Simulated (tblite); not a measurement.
# Geometry relaxation of C4H11BO2 (part 1 of 2)

The run: geometry relaxation of C4H11BO2, SMILES COBOC(C)C. Method and program: GFN2-xTB geometry optimisation, gas phase (tblite 0.8.0).

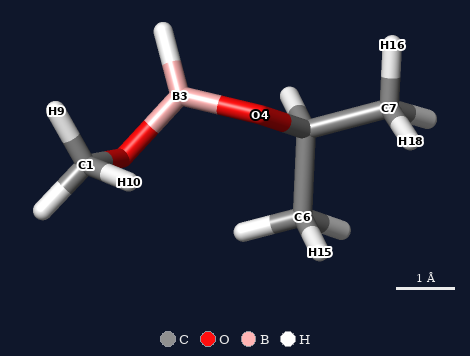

**Figure 1.** The structure as given in the input (stick view, seen at a tilt; atoms are numbered from 1 in the order of the input).

Input file:
```
{"job": {"kind": "relax", "xc": "GFN2-xTB", "basis": "xTB"}, "charge": 0, "multiplicity": 1}
C      2.927000    -0.766300    -0.747800
O      1.616900    -1.301000    -0.685500
B      1.019200    -0.889800     0.599500
O      0.247500     0.383700     0.664500
C     -1.126000     0.146200     0.418000
C     -1.409400     0.264800    -1.096800
C     -1.936300     1.200100     1.166700
H      3.384700    -1.078100    -1.700300
H      3.575000    -1.148700     0.074300
H      2.894100     0.350200    -0.744700
H      1.139000    -1.555700     1.560700
H     -1.489300    -0.851900     0.772800
H     -0.874400    -0.533100    -1.637000
H     -2.487100     0.153100    -1.298000
H     -1.066900     1.260300    -1.474100
H     -1.743300     1.106800     2.272200
H     -3.023200     1.050200     1.000400
H     -1.656100     2.215500     0.843500
```

The first line tells a small driver script what to run in tblite; the rest is the geometry in Å.

Machine: 1 CPU thread, shared host.

Command:
```bash
OMP_NUM_THREADS=1 python <driver script> task.json out
```

Output:
```
step      E/eV     max force
  0    -641.12660    3.244
  1    -641.45841    1.914
  2    -641.59336    1.158
  3    -641.62562    0.669
  4    -641.65543    0.316
  5    -641.66494    0.355
  6    -641.71234    0.412
  7    -641.72654    0.387
  8    -641.75676    0.397
  9    -641.79023    0.470
 10    -641.83968    0.558
 11    -641.88819    0.518
 12    -641.92744    0.427
 13    -641.95435    0.372
 14    -641.97540    0.345
 15    -641.99003    0.412
 16    -641.99867    0.324
 17    -642.00745    0.295
 18    -642.03229    0.464
 19    -642.05593    0.609
 20    -642.09209    0.655
 21    -642.13703    0.522
 22    -642.18932    0.488
 23    -642.23394    0.471
 24    -642.24746    0.940
 25    -642.30456    0.678
 26    -642.32623    0.327
 27    -642.34967    0.309
 28    -642.35986    0.377
 29    -642.38107    0.405
 30    -642.39386    0.299
 31    -642.40395    0.274
 32    -642.41428    0.313
 33    -642.43211    0.401
 34    -642.44740    0.304
 35    -642.46385    0.522
 36    -642.47846    0.335
 37    -642.49583    0.368
 38    -642.52238    0.559
 39    -642.55982    0.600
 40    -642.59552    0.419
 41    -642.62152    0.333
 42    -642.63713    0.284
 43    -642.65322    0.345
 44    -642.66940    0.317
 45    -642.68383    0.294
 46    -642.69446    0.275
 47    -642.70505    0.248
 48    -642.72014    0.248
 49    -642.72993    0.261
 50    -642.73643    0.214
 51    -642.74116    0.153
 52    -642.74532    0.141
 53    -642.74910    0.125
 54    -642.75253    0.150
 55    -642.75588    0.167
 56    -642.75952    0.154
 57    -642.76327    0.155
 58    -642.76685    0.163
 59    -642.76999    0.131
 60    -642.77267    0.124
 61    -642.77566    0.150
 62    -642.77930    0.156
 63    -642.78295    0.147
 64    -642.78617    0.142
 65    -642.78916    0.154
 66    -642.79281    0.153
 67    -642.79729    0.161
 68    -642.80135    0.132
 69    -642.80351    0.083
 70    -642.80447    0.065
 71    -642.80514    0.070
 72    -642.80588    0.058
 73    -642.80656    0.057
 74    -642.80697    0.057
 75    -642.80725    0.052
 76    -642.80761    0.042
 77    -642.80809    0.059
 78    -642.80863    0.063
 79    -642.80911    0.061
 80    -642.80954    0.059
 81    -642.80997    0.055
 82    -642.81041    0.055
 83    -642.81074    0.051
 84    -642.81096    0.033
 85    -642.81111    0.026
 86    -642.81124    0.023
 87    -642.81136    0.025
 88    -642.81147    0.030
 89    -642.81159    0.032
 90    -642.81177    0.038
 91    -642.81201    0.051
 92    -642.81235    0.061
 93    -642.81276    0.067
 94    -642.81329    0.060
 95    -642.81398    0.076
 96    -642.81475    0.076
 97    -642.81535    0.060
 98    -642.81570    0.043
 99    -642.81594    0.033
100    -642.81613    0.034
101    -642.81635    0.037
102    -642.81658    0.033
103    -642.81676    0.029
104    -642.81688    0.029
105    -642.81708    0.033
106    -642.81731    0.031
107    -642.81766    0.041
108    -642.81812    0.053
109    -642.81876    0.061
110    -642.81969    0.088
111    -642.82112    0.103
112    -642.82297    0.097
113    -642.82477    0.121
114    -642.82587    0.109
115    -642.82726    0.149
116    -642.82810    0.126
117    -642.82933    0.074
118    -642.83105    0.078
119    -642.83283    0.128
120    -642.83401    0.115
121    -642.83496    0.116
122    -642.83668    0.113
123    -642.83990    0.125
124    -642.84230    0.173
125    -642.84275    0.182
126    -642.84718    0.123
127    -642.84922    0.091
128    -642.85180    0.121
129    -642.85536    0.128
130    -642.85663    0.149
131    -642.85766    0.110
132    -642.85842    0.094
133    -642.85907    0.061
134    -642.85953    0.058
135    -642.86002    0.052
136    -642.86067    0.050
137    -642.86109    0.059
138    -642.86184    0.073
139    -642.86255    0.082
140    -642.86360    0.088
141    -642.86524    0.108
142    -642.86785    0.146
143    -642.87126    0.182
144    -642.87462    0.178
145    -642.87765    0.101
146    -642.87967    0.223
147    -642.88220    0.115
148    -642.88483    0.112
149    -642.88661    0.114
150    -642.88782    0.104
151    -642.88860    0.074
152    -642.88907    0.048
153    -642.88950    0.044
154    -642.88979    0.057
155    -642.88996    0.037
156    -642.89008    0.025
157    -642.89016    0.021
158    -642.89022    0.017
159    -642.89028    0.017
160    -642.89033    0.013
161    -642.89036    0.013
162    -642.89039    0.013
163    -642.89042    0.013
164    -642.89045    0.014
165    -642.89048    0.013
166    -642.89051    0.017
167    -642.89054    0.016
168    -642.89057    0.015
169    -642.89061    0.013
170    -642.89066    0.018
171    -642.89072    0.022
172    -642.89079    0.024
173    -642.89086    0.019
174    -642.89097    0.025
175    -642.89115    0.039
176    -642.89148    0.053
177    -642.89198    0.073
178    -642.89264    0.079
179    -642.89346    0.081
180    -642.89332    0.103
181    -642.89465    0.069
182    -642.89509    0.048
183    -642.89569    0.052
184    -642.89618    0.103
185    -642.89661    0.057
186    -642.89713    0.058
187    -642.89780    0.179
188    -642.89835    0.097
189    -642.89915    0.046
190    -642.89966    0.089
191    -642.90024    0.091
192    -642.90189    0.048
193    -642.90201    0.129
194    -642.90266    0.054
195    -642.90295    0.037
196    -642.90326    0.045
197    -642.90345    0.027
198    -642.90364    0.027
199    -642.90373    0.020
200    -642.90380    0.035
201    -642.90387    0.017
202    -642.90393    0.015
203    -642.90398    0.017
204    -642.90401    0.019
205    -642.90406    0.016
206    -642.90410    0.015
207    -642.90416    0.019
208    -642.90424    0.019
209    -642.90434    0.023
210    -642.90440    0.026
211    -642.90443    0.027
212    -642.90447    0.011
213    -642.90449    0.008
```

Trajectory as extended XYZ (Å, eV, eV/Å), 12 of the 214 frames kept, from step=0 to step=213:
```
18
Properties=species:S:1:pos:R:3:forces:R:3 step=0 energy=-641.12660
C     2.9270   -0.7663   -0.7478    0.4520   0.2590  -0.3820
O     1.6169   -1.3010   -0.6855   -0.4730   0.9520   2.3840
B     1.0192   -0.8898    0.5995   -0.5790   1.5510  -1.8150
O     0.2475    0.3837    0.6645    1.3500  -2.9490  -0.0810
C    -1.1260    0.1462    0.4180   -0.9200   0.3750  -0.4990
C    -1.4094    0.2648   -1.0968    0.0910   0.0870  -0.2950
C    -1.9363    1.2001    1.1667   -0.3430   0.2750   1.0310
H     3.3847   -1.0781   -1.7003   -0.2960  -0.0350   0.2090
H     3.5750   -1.1487    0.0743   -0.4090   0.3320  -0.3110
H     2.8941    0.3502   -0.7447    0.1130  -0.6530   0.1960
H     1.1390   -1.5557    1.5607   -0.0260   0.0460  -0.1000
H    -1.4893   -0.8519    0.7728    0.5360   0.3350  -0.1650
H    -0.8744   -0.5331   -1.6370   -0.1410   0.4270   0.1980
H    -2.4871    0.1531   -1.2980    0.4570   0.0990   0.1250
H    -1.0669    1.2603   -1.4741   -0.2660  -0.8750   0.3500
H    -1.7433    1.1068    2.2722   -0.1630   0.1830  -1.0600
H    -3.0232    1.0502    1.0004    0.7120   0.0860   0.0510
H    -1.6561    2.2155    0.8435   -0.0940  -0.4940   0.1630
18
Properties=species:S:1:pos:R:3:forces:R:3 step=19 energy=-642.05593
C     3.1914   -0.7173   -0.7596   -0.2480   0.1620   0.2090
O     1.8367   -0.6796   -0.3951   -0.0800  -0.0090   0.0660
B     1.0261   -0.8862    0.6521   -0.1700   0.0770   0.2410
O    -0.0138   -0.0142    0.6976    0.0570  -0.2480  -0.0460
C    -1.3886    0.0516    0.3958    0.0980  -0.0490  -0.1130
C    -1.5600    0.2426   -1.1253    0.0070  -0.0590   0.2420
C    -1.9636    1.2375    1.1838    0.0440  -0.2610  -0.1330
H     3.2849   -1.2490   -1.7086   -0.0010  -0.0060  -0.0090
H     3.8689   -1.1715   -0.0257   -0.2720  -0.0160   0.0710
H     3.4531    0.3386   -0.8984    0.3630  -0.1580  -0.0920
H     1.1726   -1.6704    1.5734    0.1940   0.2580  -0.5160
H    -1.8875   -0.8974    0.7134    0.1820   0.3730  -0.1100
H    -0.9673   -0.5070   -1.6486   -0.1750  -0.0390   0.0330
H    -2.6123    0.1629   -1.4022    0.1760   0.0030  -0.0030
H    -1.1724    1.2173   -1.4184   -0.1010  -0.0280   0.0620
H    -1.6868    1.1174    2.2222    0.0700   0.0660   0.2030
H    -3.0452    1.2611    1.1227   -0.0850   0.0290  -0.1440
H    -1.5450    2.1701    0.8093   -0.0580  -0.0940   0.0380
18
Properties=species:S:1:pos:R:3:forces:R:3 step=39 energy=-642.55982
C     3.1066   -0.6906   -0.7458   -0.3890  -0.1330  -0.2160
O     1.7442   -0.3444   -0.5946   -0.0640  -0.1190   0.4800
B     1.0871   -0.7184    0.5459   -0.5390   0.2160   0.1530
O    -0.1701   -0.4420    0.9300    0.2430  -0.1180  -0.2230
C    -1.4214   -0.0099    0.4064    0.1720  -0.0240   0.2290
C    -1.4857    0.2285   -1.0959   -0.1230  -0.1270  -0.0880
C    -1.9369    1.2099    1.1825   -0.0060   0.0510   0.0930
H     3.1822   -1.3123   -1.6375    0.1280  -0.0430  -0.1440
H     3.4886   -1.2600    0.1057   -0.0550   0.1000   0.0380
H     3.6981    0.2116   -0.8846    0.0130   0.1240   0.0190
H     1.6488   -1.3547    1.3797    0.1060   0.1230  -0.0690
H    -2.1154   -0.8383    0.6777    0.2750   0.1090  -0.2630
H    -0.9978   -0.5661   -1.6472    0.1680  -0.1270   0.0410
H    -2.5366    0.2114   -1.3610   -0.1590   0.1340  -0.1930
H    -1.0576    1.1761   -1.4151    0.0840  -0.0320   0.2370
H    -1.7345    1.0725    2.2439   -0.0380   0.0150  -0.0730
H    -3.0128    1.2788    1.0319    0.0210   0.0350   0.0530
H    -1.4957    2.1542    0.8663    0.1610  -0.1840  -0.0740
18
Properties=species:S:1:pos:R:3:forces:R:3 step=58 energy=-642.76685
C     2.8702   -0.6493   -0.8273   -0.0220   0.0730  -0.0020
O     1.5011   -0.4892   -0.5566   -0.0450   0.0600   0.0540
B     0.9902   -0.7023    0.6875    0.1510  -0.0330   0.0510
O    -0.2815   -0.5839    1.0549    0.0900  -0.0210  -0.0130
C    -1.4463   -0.1001    0.4105   -0.0020  -0.0200  -0.0210
C    -1.2921    0.1819   -1.0782    0.0170   0.0260  -0.0310
C    -1.8766    1.1608    1.1630   -0.0310   0.0140   0.0170
H     2.9698   -1.2215   -1.7524    0.0340  -0.0050   0.0250
H     3.3887   -1.1634   -0.0126   -0.0430  -0.0590  -0.0270
H     3.3419    0.3309   -0.9596   -0.0920  -0.0060  -0.0480
H     1.7072   -1.0451    1.5671   -0.0160  -0.0560   0.0010
H    -2.2046   -0.8849    0.5582    0.0270  -0.0070  -0.0010
H    -0.7939   -0.6395   -1.5852   -0.0800  -0.0410   0.0450
H    -2.2753    0.3416   -1.5174    0.0470  -0.0040  -0.0130
H    -0.6904    1.0751   -1.2199    0.0400   0.0120  -0.0550
H    -1.7316    1.0033    2.2280   -0.0310   0.0180   0.0360
H    -2.9211    1.3899    0.9805   -0.0440   0.0170  -0.0710
H    -1.2645    2.0020    0.8477    0.0010   0.0310   0.0550
18
Properties=species:S:1:pos:R:3:forces:R:3 step=77 energy=-642.80809
C     2.8063   -0.5920   -0.8639   -0.0150  -0.0080  -0.0110
O     1.4834   -0.3634   -0.4629    0.0010  -0.0130  -0.0130
B     1.0079   -0.7078    0.7605    0.0080   0.0030  -0.0370
O    -0.2659   -0.5822    1.1300   -0.0310  -0.0070  -0.0040
C    -1.4074   -0.0993    0.4367   -0.0140   0.0070  -0.0280
C    -1.2087    0.1477   -1.0550   -0.0010   0.0000   0.0020
C    -1.8981    1.1654    1.1438    0.0180   0.0030   0.0170
H     2.7906   -1.1887   -1.7797    0.0270   0.0040  -0.0120
H     3.3781   -1.1252   -0.0995    0.0010   0.0140   0.0230
H     3.2891    0.3661   -1.0719    0.0120   0.0170  -0.0050
H     1.7204   -1.1662    1.5856   -0.0100  -0.0110   0.0200
H    -2.1691   -0.8836    0.5611   -0.0040  -0.0490   0.0330
H    -0.8426   -0.7508   -1.5444   -0.0090   0.0110   0.0130
H    -2.1624    0.4282   -1.4978    0.0150   0.0100  -0.0030
H    -0.4882    0.9445   -1.2169   -0.0160  -0.0150   0.0040
H    -1.9354    0.9881    2.2147   -0.0240   0.0060   0.0320
H    -2.8905    1.4359    0.7936    0.0080   0.0000  -0.0220
H    -1.2164    1.9895    0.9544    0.0350   0.0280  -0.0100
```

Time and hardware: the GFN2-xTB geometry optimisation behind this (18 atoms in its input) needed 2 s (wall time) on one thread of Arm Neoverse N1, with a peak memory of 0.18 GiB. The machine was shared, so the time is rough.
